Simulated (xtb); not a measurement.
# [SiP2NH8]+ (SMILES [NH3+][SiH](P)P) at GFN1-xTB

What is the energy change on altering one bond length of [SiP2NH8]+ at GFN1-xTB? 

Program for the calculation: xtb 6.7.1.

3 further runs of the same task are left out: 3 set aside as unsound or not needed.

## (1) Starting point

[SiP2NH8]+ has 12 atoms, charge +1, and is taken as a singlet. SMILES: `[NH3+][SiH](P)P`. Geometry: relaxed at GFN2-xTB. This is one conformer, not always the lowest.

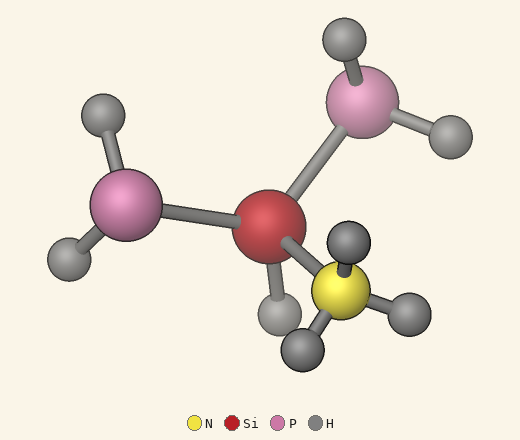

The structure, seen from a chosen angle (nitrogen yellow, silicon red, phosphorus pink, hydrogen grey).

## (2) Energy and gradient at GFN1-xTB

Contents of mol.coord:

```
$coord
     -1.579149636044      2.449614180830     -0.604674565358  n
     -0.168317905920     -0.721573023427      0.997945469154  si
      3.837391252233      0.046997488719      2.182784852033  p
     -1.237449358189     -3.290353333676     -2.210261469885  p
     -1.479617761059      3.964645409465      0.580788427142  h
     -0.639010889042      2.902298073984     -2.224831258306  h
     -3.433292217743      2.209978010966     -1.076709254028  h
     -1.867521842661     -0.550836268067      3.177026457982  h
      3.581333362346      2.671449130600      2.216648744186  h
      4.810127774884      0.034185145594     -0.266583664401  h
     -2.715555338348     -4.897905553373     -0.751770846899  h
      0.891043662284     -4.818499261616     -2.020343994360  h
$end
```

Launch:

```sh
$ xtb --json --grad --gfn 1 --chrg 1 -- mol.coord > run.log 2> xtb.err
```

What it wrote:

```text
* xtb version 6.7.1
[...]
          :  # basis functions                  50          :
[...]
          :  # electrons                        26          :
[...]
          :  Hamiltonian                  GFN1-xTB          :
[...]
          :  net charge                          1          :
          :  unpaired electrons                  0          :
[...]
   *** convergence criteria satisfied after 11 iterations ***
[...]
         ::                     SUMMARY                     ::
         :::::::::::::::::::::::::::::::::::::::::::::::::::::
         :: total energy             -14.263244684546 Eh    ::
         :: gradient norm              0.022480606138 Eh/a0 ::
         :: HOMO-LUMO gap              4.223014893930 eV    ::
         ::.................................................::
         :: SCC energy               -14.374614245440 Eh    ::
         :: -> electrostatic           0.097533787941 Eh    ::
         :: repulsion energy           0.116682783701 Eh    ::
         :: dispersion energy         -0.005313222806 Eh    ::
         :: halogen bond corr.         0.000000000000 Eh    ::
         :: add. restraining           0.000000000000 Eh    ::
         :: total charge               1.000000000000 e     ::
         :::::::::::::::::::::::::::::::::::::::::::::::::::::
[...]
        13        2.0000           -0.5606006             -15.2547 (HOMO)
        14                         -0.4054077             -11.0317 (LUMO)
[...]
     #   Z sym  total        # sym  WBO       # sym  WBO       # sym  WBO
 ---------------------------------------------------------------------------
     1   7 n    3.395 --     5 h    0.910     6 h    0.908     7 h    0.907
                             2 si   0.628
     2  14 si   4.293 --     4 p    1.224     3 p    1.201     8 h    0.900
                             1 n    0.628
     3  15 p    3.179 --     2 si   1.201     9 h    0.915    10 h    0.912
     4  15 p    3.198 --     2 si   1.224    12 h    0.916    11 h    0.910
     5   1 h    0.937 --     1 n    0.910
     6   1 h    0.942 --     1 n    0.908
     7   1 h    0.936 --     1 n    0.907
     8   1 h    0.994 --     2 si   0.900
     9   1 h    0.995 --     3 p    0.915
    10   1 h    0.996 --     3 p    0.912
    11   1 h    0.991 --     4 p    0.910
[...]
          | TOTAL ENERGY              -14.263244684546 Eh   |
          | GRADIENT NORM               0.022480606138 Eh/α |
          | HOMO-LUMO GAP               4.223014893930 eV   |
           -------------------------------------------------
[...]
```

Standard error:

```text
normal termination of xtb
```

It took 0.055 s on 1 thread of Intel Xeon Platinum 8488C (Sapphire Rapids), shared host.

## (3) The distorted shape, same level

Contents of .CHRG:

```
1
```

Contents of .UHF:

```
0
```

Contents of struc.xyz:

```xyz
12

N     -1.153647     1.235266    -0.414040
Si    -0.407067    -0.442854     0.434030
P      2.030660     0.024870     1.155080
P     -0.972827    -1.802194    -1.263680
H     -1.100977     2.036986     0.213280
H     -0.656147     1.474816    -1.271390
H     -2.134817     1.108456    -0.663830
H     -1.306247    -0.352504     1.587150
H      1.895160     1.413670     1.173000
H      2.545410     0.018090    -0.141070
H     -1.755007    -2.652874    -0.491880
H      0.153523    -2.610854    -1.163180
```

Launch:

```sh
$ xtb struc.xyz --gfn 1 --grad -P 1 > run.log 2> xtb.err
```

What it wrote:

```text
* xtb version 6.7.1
[...]
          :  # basis functions                  50          :
[...]
          :  # electrons                        26          :
[...]
          :  Hamiltonian                  GFN1-xTB          :
[...]
          :  net charge                          1          :
          :  unpaired electrons                  0          :
[...]
   *** convergence criteria satisfied after 11 iterations ***
[...]
         ::                     SUMMARY                     ::
         :::::::::::::::::::::::::::::::::::::::::::::::::::::
         :: total energy             -14.241309701266 Eh    ::
         :: gradient norm              0.065287923817 Eh/a0 ::
         :: HOMO-LUMO gap              3.714535250458 eV    ::
         ::.................................................::
         :: SCC energy               -14.344787371821 Eh    ::
         :: -> electrostatic           0.096640131999 Eh    ::
         :: repulsion energy           0.108600341219 Eh    ::
         :: dispersion energy         -0.005122670663 Eh    ::
         :: halogen bond corr.         0.000000000000 Eh    ::
         :: add. restraining           0.000000000000 Eh    ::
         :: total charge               1.000000000000 e     ::
         :::::::::::::::::::::::::::::::::::::::::::::::::::::
[...]
        13        2.0000           -0.5517108             -15.0128 (HOMO)
        14                         -0.4152041             -11.2983 (LUMO)
[...]
     #   Z sym  total        # sym  WBO       # sym  WBO       # sym  WBO
 ---------------------------------------------------------------------------
     1   7 N    3.397 --     5 H    0.909     6 H    0.908     7 H    0.905
                             2 Si   0.633
     2  14 Si   4.063 --     4 P    1.217     3 P    1.038     8 H    0.892
                             1 N    0.633
     3  15 P    3.117 --     2 Si   1.038     9 H    0.951    10 H    0.948
                             4 P    0.101
     4  15 P    3.216 --     2 Si   1.217    12 H    0.914    11 H    0.910
                             3 P    0.101
     5   1 H    0.936 --     1 N    0.909
     6   1 H    0.942 --     1 N    0.908
     7   1 H    0.935 --     1 N    0.905
     8   1 H    0.998 --     2 Si   0.892
     9   1 H    0.998 --     3 P    0.951
[...]
          | TOTAL ENERGY              -14.241309701266 Eh   |
          | GRADIENT NORM               0.065287923817 Eh/α |
          | HOMO-LUMO GAP               3.714535250458 eV   |
           -------------------------------------------------
[...]
```

Standard error:

```text
normal termination of xtb
```

It took 0.051 s on 1 thread of Intel Xeon Platinum 8488C (Sapphire Rapids), shared host.

## (4) Summary of results

Level: GFN1-xTB.

```
                                                          quantity          value
                                         first shape: total energy   -14.26324 Eh
                                          first shape: HOMO energy      -15.25 eV
                                          first shape: LUMO energy      -11.03 eV
                                        first shape: HOMO–LUMO gap        4.22 eV
                                    first shape: dispersion energy  -13.95 kJ/mol
                             first shape: largest force on an atom     0.684 eV/Å
                                     distorted shape: total energy   -14.24131 Eh
                                      distorted shape: HOMO energy      -15.01 eV
                                      distorted shape: LUMO energy      -11.30 eV
                                    distorted shape: HOMO–LUMO gap        3.71 eV
                                distorted shape: dispersion energy  -13.45 kJ/mol
                         distorted shape: largest force on an atom     2.412 eV/Å
energy change with the Si2–P3 bond stretched from 2.248 to 2.585 Å       0.597 eV
```

**Reading.** With the Si2–P3 bond stretched from 2.248 to 2.585 Å the energy rises by 0.60 eV (13.8 kcal/mol). The first shape isn't relaxed at this level, so the change isn't measured from a minimum. The largest force (first shape) is 0.68 eV/Å: the shape isn't a stationary point for this species at this level. Mulliken charges (first shape) run from -0.37 on N1 to +0.38 on Si2.
